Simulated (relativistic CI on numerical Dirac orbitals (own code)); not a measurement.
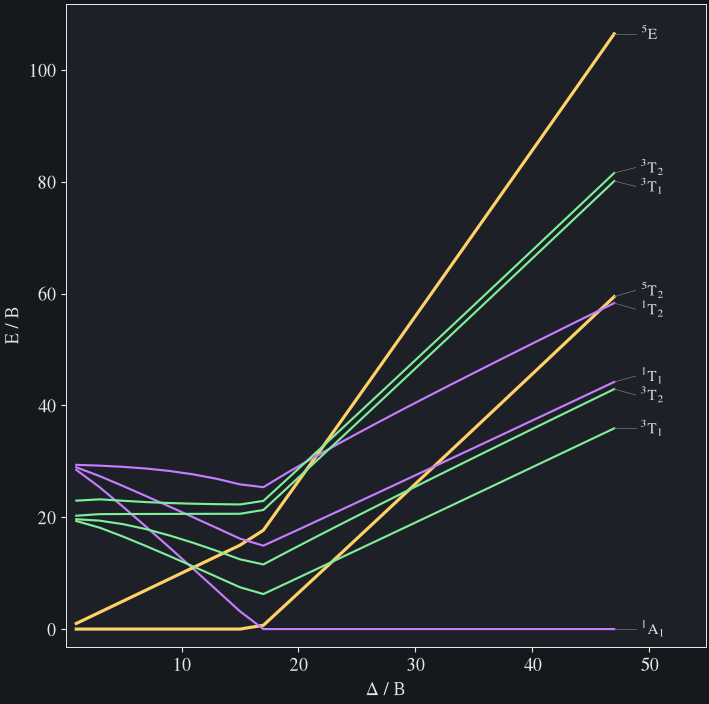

Term energies above the ground term against the cubic field splitting, with B = 1,070 cm⁻¹, C = 4,170 cm⁻¹. Parametric ligand-field model of a d shell (Racah B and C, crystal field, no spin-orbit coupling), computed by exact diagonalisation. Parity subscripts are left off.

### Which d count and geometry does this diagram belong to?

d⁶ in an octahedral field (d⁴ in a tetrahedral field gives the same diagram). The ground state changes: ⁵T₂ from Δ/B = 1.00, then ¹A₁ from Δ/B = 17.0. This is a change of spin, from S = 2.0 to S = 0.0, between Δ/B = 15.0 and Δ/B = 17.0. At Δ/B = 17.0 the lowest spin-allowed transitions from ¹A₁ go to ¹T₁ at 16,000 cm⁻¹ (627 nm), ¹T₂ at 27,100 cm⁻¹ (368 nm) and ¹E at 33,900 cm⁻¹ (295 nm).
